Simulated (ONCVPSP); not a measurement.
**Run report: In, pseudopotential generation**

- system: indium (In, Z = 49), core [Kr], reference valence 4d10 5s1.75 5p1.25, valence charge 13.
- method: ONCV potential, PBEsol, scalar-relativistic, made with ONCVPSP 4.0.1

**The program's output (extracts)**
```
ONCVPSP  (Optimized Norm-Conservinng Vanderbilt PSeudopotential)
scalar-relativistic version 4.0.1

#   n    l    f        energy (Ha)
    1    0    2.00    -1.0194237E+03
    2    0    2.00    -1.5265985E+02
    2    1    6.00    -1.3704556E+02
    3    0    2.00    -2.8972036E+01
    3    1    6.00    -2.3859617E+01
    3    2   10.00    -1.5916971E+01
    4    0    2.00    -4.4078965E+00
    4    1    6.00    -2.8832708E+00
    4    2   10.00    -6.9876134E-01
    5    0    1.75    -3.1308027E-01
    5    1    1.25    -9.9585830E-02

Reference configufation results
  iterations    23
  all-electron total energy (Ha)   -5.87890623D+03

Begin loop to  construct optimized pseudo wave functions
and semi-local pseudopoentials for all angular momenta

   Wellstate for l =  0  n =  7
     eigenvalue =   3.6869
     asymptotic potential =   4.1869
     half-point radius =  3.1521

Calculating optimized projector #   1

 for l=   0

    Fraction of norm inside rc  0.194520
    Optimizing pswf for qcut=   2.99 a_B^-1,  ecut=   4.48 Ha
    Residual kinetic energy error=  6.37D-03 Ha

    Energy error per electron        Cutoff
         Ha          eV             Ha
         0.01000     0.27211        3.71
         0.00100     0.02721       55.40
         0.00010     0.00272       69.24
         0.00001     0.00027       77.16

Calculating optimized projector #   2

 for l=   0

    Fraction of norm inside rc  0.110253
    Optimizing pswf for qcut=   2.99 a_B^-1,  ecut=   4.48 Ha
    Residual kinetic energy error=  3.45D-01 Ha

    Energy error per electron        Cutoff
         Ha          eV             Ha
         0.01000     0.27211       72.88
         0.00100     0.02721       89.80
         0.00010     0.00272       98.82
         0.00001     0.00027      119.98

   Wellstate for l =  1  n =  7
     eigenvalue =   2.2004
     asymptotic potential =   2.7004
     half-point radius =  4.3069

Calculating optimized projector #   1

 for l=   1

    Fraction of norm inside rc  0.215929
    Optimizing pswf for qcut=   2.80 a_B^-1,  ecut=   3.93 Ha
    Residual kinetic energy error=  9.18D-04 Ha

    Energy error per electron        Cutoff
         Ha          eV             Ha
         0.01000     0.27211        0.98
         0.00100     0.02721        3.79
         0.00010     0.00272       18.33
         0.00001     0.00027       32.61

Calculating optimized projector #   2

 for l=   1

    Fraction of norm inside rc  0.154027
    Optimizing pswf for qcut=   2.80 a_B^-1,  ecut=   3.93 Ha
    Residual kinetic energy error=  5.82D-02 Ha

    Energy error per electron        Cutoff
         Ha          eV             Ha
         0.01000     0.27211        5.91
         0.00100     0.02721       14.46
         0.00010     0.00272       34.58
         0.00001     0.00027       40.81

   Wellstate for l =  2  n =  6
     eigenvalue =   3.1012
     asymptotic potential =   3.6012
     half-point radius =  2.8994

   Wellstate for l =  2  n =  7
     eigenvalue =   6.9012
     asymptotic potential =   7.4012
     half-point radius =  2.6783

Calculating optimized projector #   1

 for l=   2

    Fraction of norm inside rc  0.726550
    Optimizing pswf for qcut=  13.60 a_B^-1,  ecut=  92.45 Ha
    Residual kinetic energy error=  8.54D-09 Ha

    Energy error per electron        Cutoff
         Ha          eV             Ha
         0.01000     0.27211       32.06
         0.00100     0.02721       40.72
         0.00010     0.00272       47.51
         0.00001     0.00027       53.43

Calculating optimized projector #   2

 for l=   2

    Fraction of norm inside rc  0.083124
    Optimizing pswf for qcut=  13.60 a_B^-1,  ecut=  92.45 Ha
    Residual kinetic energy error=  1.21D-08 Ha

    Energy error per electron        Cutoff
         Ha          eV             Ha
         0.01000     0.27211       31.16
         0.00100     0.02721       41.70
         0.00010     0.00272       51.41
         0.00001     0.00027       60.62

Calculating optimized projector #   3

 for l=   2

    Fraction of norm inside rc  0.095844
    Optimizing pswf for qcut=  13.60 a_B^-1,  ecut=  92.45 Ha
    Residual kinetic energy error=  2.35D-07 Ha

    Energy error per electron        Cutoff
         Ha          eV             Ha
         0.01000     0.27211       36.31
         0.00100     0.02721       47.59
         0.00010     0.00272       60.34
         0.00001     0.00027       73.15

Construct Vanderbilt / Kleinmman-Bylander projectors

B matrix Hermiticity error, ll=   0
   1   2   -2.7324E-04

  Orthonormal projector coefficients  2.1497E+01  3.6006E+00

B matrix Hermiticity error, ll=   1
   1   2   -9.3808E-05

  Orthonormal projector coefficients  5.1183E+00  6.8828E-01

B matrix Hermiticity error, ll=   2
   1   2   -5.3092E-04
   1   3    8.0501E-04
   2   3    3.0810E-04

  Orthonormal projector coefficients -4.4179E+00 -1.9527E+00  1.0024E+00

Model core correction analysis
  based on d2Exc/dn_idn_j

d2excae - all-electron derivatives

   -2.088365D-02   -6.810073D-03   -2.808265D-03
   -6.809310D-03   -2.702731D-02   -2.139730D-02
   -2.807862D-03   -2.139283D-02   -2.665644D-02

d2excps - pseudofunction derivatives with no core correction

   -3.346642D-02   -7.932916D-03   -3.137988D-03
   -7.932110D-03   -2.747724D-02   -2.155603D-02
   -3.137605D-03   -2.155177D-02   -2.668473D-02

rms 2nd derivative error    4.233713E-03

rmatch, rhocmatch    0.9636   10.7584

Teter function model core charge with specified parameters

d2excps - pseudofunction derivatives with core correction

   -2.834694D-02   -7.797957D-03   -3.108009D-03
   -7.797147D-03   -2.748450D-02   -2.155899D-02
   -3.107625D-03   -2.155472D-02   -2.668585D-02

rms 2nd derivative error    2.540657E-03

Pseudoatom total energy  -56.888526

Diagnostic tests using Vanderbilt-Kleinman-Bylander pseudopotentials
  1 or more projectors used as specified by nproj input data

   l    rcore       rmatch      e in        delta e   norm test  slope test

   0   1.8059053   1.8607365  -0.3130803   0.0000001   1.0000076   0.9999993
   0   1.8059053   1.8607365   3.6869197   0.0000049   1.0002426   1.0002426

   1   2.4501462   2.5245379  -0.0995858   0.0000002   1.0000119   1.0000060
   1   2.4501462   2.5245379   2.2004142   0.0000132   1.0003593   1.0003593

   2   1.4046877   1.4473371  -0.6987613   0.0000111   1.0001722   1.0002096
   2   1.4046877   1.4473371   3.1012387   0.0000737   1.0004079   1.0004079
   2   1.4046877   1.4473371   6.9012387   0.0004351   1.0004721   1.0004721

 Testing for bound ghosts
   n   l    E NL Schr. Eq   E Basis Diag.   E Cutoff

   1   0       -0.313080       -0.300074    106.09

   2   1       -0.099586       -0.089594     50.05

   3   2       -0.698750       -0.697566    343.56

 Testing for highly-localized positive-energy ghosts
       l    <radius>/rc     E Basis Diag.   E Cutoff

       0        0.472891        1.184256    106.09  WARNING - GHOST(+)

       1        0.763916        2.843025     50.05  WARNING - GHOST(+)

Test configuration 0

   n   l     f        eae           eps        diff
   1   0  2.0000-1019.42374465
   2   0  2.0000 -152.65985068
   2   1  6.0000 -137.04555999
   3   0  2.0000  -28.97203562
   3   1  6.0000  -23.85961652
   3   2 10.0000  -15.91697085
   4   0  2.0000   -4.40789645
   4   1  6.0000   -2.88327082
   4   2 10.0000   -0.69876134   -0.69875021    1.11D-05
   5   0  1.7500   -0.31308027   -0.31308018    8.98D-08
   5   1  1.2500   -0.09958583   -0.09958560    2.33D-07

    Total energies and differences
      AE_ref= -5.87890623D+03  AE_tst= -5.87890623D+03  dif=  0.00D+00
      PS_ref= -5.68885262D+01  PS_tst= -5.68885262D+01  dif=  1.63D-13
      PSP excitation error= -1.63D-13

Test configuration 1

   n   l     f        eae           eps        diff
   1   0  2.0000-1019.40761913
   2   0  2.0000 -152.64411372
   2   1  6.0000 -137.02982761
   3   0  2.0000  -28.95610255
   3   1  6.0000  -23.84368892
   3   2 10.0000  -15.90107911
   4   0  2.0000   -4.39176215
   4   1  6.0000   -2.86713883
   4   2 10.0000   -0.68321115   -0.68324066   -2.95D-05
   5   0  2.0000   -0.30339436   -0.30341239   -1.80D-05
   5   1  1.0000   -0.09256510   -0.09256673   -1.63D-06

    Total energies and differences
      AE_ref= -5.87890623D+03  AE_tst= -5.87895926D+03  dif= -5.30D-02
      PS_ref= -5.68885262D+01  PS_tst= -5.69415711D+01  dif= -5.30D-02
      PSP excitation error=  8.62D-06

Test configuration 2

   n   l     f        eae           eps        diff
   1   0  2.0000-1019.68471427
   2   0  2.0000 -152.91972219
   2   1  6.0000 -137.30561248
   3   0  2.0000  -29.23151683
   3   1  6.0000  -24.11911570
   3   2 10.0000  -16.17643339
   4   0  2.0000   -4.66723114
   4   1  6.0000   -3.14276947
   4   2 10.0000   -0.95816426   -0.95696892    1.20D-03
   5   0  2.0000   -0.55067969   -0.55075974   -8.00D-05

    Total energies and differences
      AE_ref= -5.87890623D+03  AE_tst= -5.87876225D+03  dif=  1.44D-01
      PS_ref= -5.68885262D+01  PS_tst= -5.67444777D+01  dif=  1.44D-01
      PSP excitation error= -6.73D-05

Test configuration 3

   n   l     f        eae           eps        diff
   1   0  2.0000-1020.07826047
   2   0  2.0000 -153.30848233
   2   1  6.0000 -137.69465291
   3   0  2.0000  -29.62076291
   3   1  6.0000  -24.50835194
   3   2 10.0000  -16.56537994
   4   0  2.0000   -5.05673709
   4   1  6.0000   -3.53224570
   4   2 10.0000   -1.34262544   -1.33934598    3.28D-03
   5   0  1.0000   -0.87037511   -0.87025097    1.24D-04

    Total energies and differences
      AE_ref= -5.87890623D+03  AE_tst= -5.87805377D+03  dif=  8.52D-01
      PS_ref= -5.68885262D+01  PS_tst= -5.60358517D+01  dif=  8.53D-01
      PSP excitation error= -2.16D-04

Test configuration 4

   n   l     f        eae           eps        diff
   1   0  2.0000-1019.67392266
   2   0  2.0000 -152.92269885
   2   1  6.0000 -137.30761921
   3   0  2.0000  -29.22739178
   3   1  6.0000  -24.11498549
   3   2 10.0000  -16.17397662
   4   0  2.0000   -4.63606292
   4   1  6.0000   -3.10248534
   4   2  9.0000   -0.88733142   -0.89760474   -1.03D-02
   5   0  2.0000   -0.37886838   -0.37829065    5.78D-04
   5   1  2.0000   -0.13567563   -0.13481945    8.56D-04

    Total energies and differences
      AE_ref= -5.87890623D+03  AE_tst= -5.87828826D+03  dif=  6.18D-01
      PS_ref= -5.68885262D+01  PS_tst= -5.62653423D+01  dif=  6.23D-01
      PSP excitation error= -5.22D-03
```

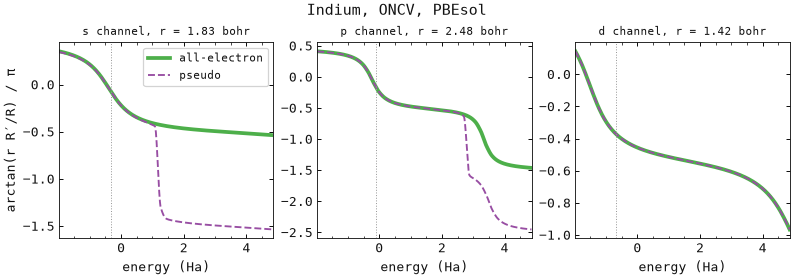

Unwrapped phase arctan(r R′/R) in units of π against energy, all-electron (solid) and pseudo (dashed); the pseudo phase is matched to the all-electron one at the reference energy. Here R(r) is the radial function. A near-vertical step is a level narrower than the spacing of the points behind the curves. The dotted line marks the reference energy of the channel. Not drawn: f: not judged.

- Ghost states: Going away from the reference energies, the phases part by more than π/2 in: s at about 1.2 Ha (above its reference energy, pseudo phase lower, at the flagged ghost); p at about 2.8 Ha (above its reference energy, pseudo phase lower, at the flagged ghost). Such a step is either a state that only one of the two atoms has or an ordinary level shifted in energy. The separate test gives: no bound ghost flagged; GHOST(+) flagged for s at 32.2 eV, p at 77.4 eV.
- Range over which the phases agree within 0.05 rad: s: up to about 0.9 Ha; p: up to about 2.7 Ha; d: over the whole range drawn.

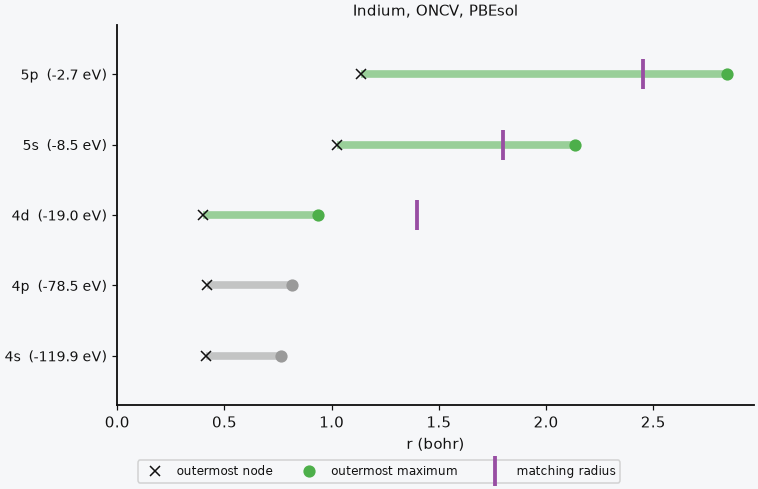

Outer shells of the all-electron reference atom: each bar runs from the outermost node (or the nucleus) to the outermost maximum of u(r); the tick is the radius chosen for the pseudo-wave. Shells without a tick have no pseudo-wave of their own. Levels, nodes and maxima are from ld1.x, scalar-relativistic.

- Radii against the shells: 4d: 1.40 bohr, outside the maximum; 5s: 1.80 bohr, between node and maximum; 5p: 2.45 bohr, between node and maximum.

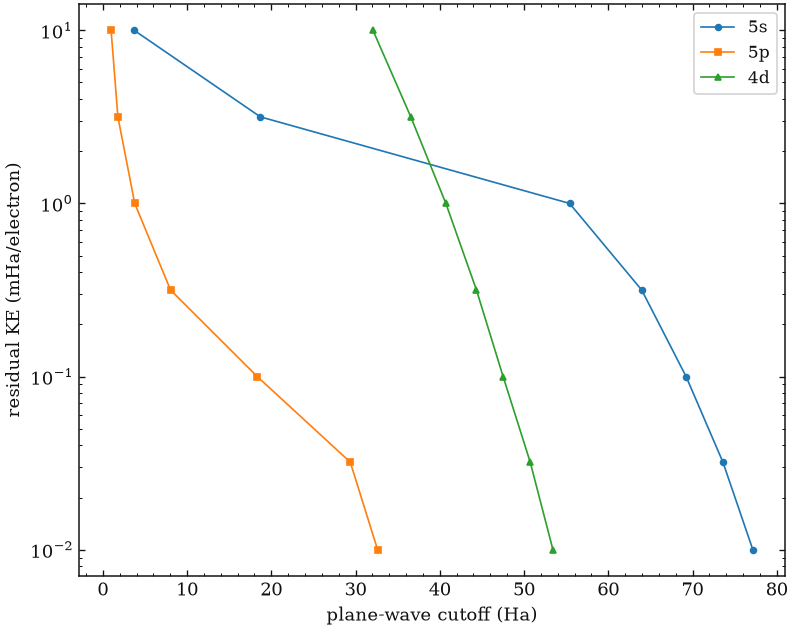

Residual kinetic energy of the pseudo-waves (the first of each channel, and further valence shells) beyond the plane-wave cutoff, as the generator prints it.

- Cutoffs for 1 mHa per electron: 5s: 55 Ha; 4d: 41 Ha; 5p: 3.8 Ha.
- Hardest wave at 1 mHa per electron: 5s, with rc = 1.80 bohr and qcut = 3 1/bohr. The optimisation minimises, but can't always remove, the kinetic energy above qcut²/2 = 4.5 Ha, and a larger rc would as a rule soften the wave at some cost in transferability.
- Cutoffs for the occupied states: 55 Ha for 1 mHa and 69 Ha for 0.1 mHa per electron. The first is set by 5s.

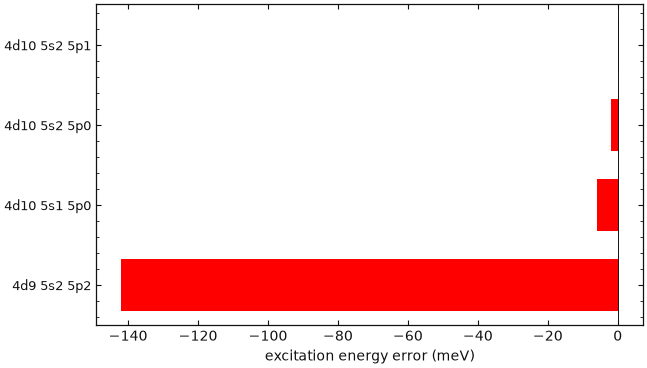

Errors, all-electron minus pseudo, of the energies of valence configurations relative to the unpolarised reference 4d10 5s1.75 5p1.25.

- Worst configuration: 4d9 5s2 5p2 (neutral): the error is -142 meV on an all-electron energy of +16.82 eV relative to the reference, or 0.84 %.
- Errors in meV: 4d10 5s2 5p1: +0.2; 4d10 5s2 5p0: -1.8; 4d10 5s1 5p0: -5.9; 4d9 5s2 5p2: -142.
- Configurations within 10 meV and within 50 meV: 3 and 3 of 4.

**Input file**
```
# ATOM AND REFERENCE CONFIGURATION
# atsym  z   nc   nv     iexc    psfile
  In 49.00    8    3  -116133      upf
#
#   n    l    f
    1    0    2.00
    2    0    2.00
    2    1    6.00
    3    0    2.00
    3    1    6.00
    3    2   10.00
    4    0    2.00
    4    1    6.00
    4    2   10.00
    5    0    1.75
    5    1    1.25
#
# PSEUDOPOTENTIAL AND OPTIMIZATION
# lmax
    2
#
#   l,   rc,      ep,       ncon, nbas, qcut
    0    1.80    0.00    5    9    3.00
    1    2.45    0.00    4    8    2.80
    2    1.40    0.00    5   10   13.60
#
# LOCAL POTENTIAL
# lloc, lpopt,  rc(5),   dvloc0
    4    5    1.15    6.00
#
# VANDERBILT-KLEINMAN-BYLANDER PROJECTORs
# l, nproj, debl
    0    2    4.00
    1    2    2.30
    2    3    3.80
#
# MODEL CORE CHARGE
# icmod, fcfact, rcfact
    3    3.25    1.15
#
# LOG DERIVATIVE ANALYSIS
# epsh1, epsh2, depsh
   -2.00    5.00    0.02
#
# OUTPUT GRID
# rlmax, drl
    6.00    0.01
#
# TEST CONFIGURATIONS
# ncnf
    4
# nvcnf
#   n    l    f
    3
    4    2   10.00
    5    0    2.00
    5    1    1.00
#
    3
    4    2   10.00
    5    0    2.00
    5    1    0.00
#
    3
    4    2   10.00
    5    0    1.00
    5    1    0.00
#
    3
    4    2    9.00
    5    0    2.00
    5    1    2.00
#
```

Launched with:
```bash
oncvpsp.x < In.dat > In.out
```

**Key numbers**

- outcome: generated, with a spurious state above the valence levels
- cutoffs needed: 55 Ha and 69 Ha (the cutoffs at which the residual kinetic energy of the hardest occupied pseudo-wave falls to 1 and 0.1 mHa per electron)
- ghost test: no bound ghost flagged; GHOST(+) flagged for s at 32.2 eV, p at 77.4 eV
- largest excitation error: -142 meV (all-electron minus pseudo) for 4d9 5s2 5p2, out of 4 test configurations
- rms error of d²Exc/dni dnj: 4.23 mHa without and 2.54 mHa with the model core
- clearest signs, in the scattering phases, of states that the all-electron atom lacks: s near 1.2 Ha, p near 2.8 Ha
- range over which the phases arctan(r R′/R) at the test radius agree within 0.05 rad (a looser test near the poles than one of phase shifts): s: up to about 0.9 Ha; p: up to about 2.7 Ha; d: over the whole range computed; f: not judged, local potential alone
- hardware: 1 CPU thread, shared host
- wall time: 7 s

**Remarks**

The scattering phases show an s state near 1.2 Ha, 1.5 Ha above the channel's reference energy, that the all-electron atom lacks; it spoils states at that energy.
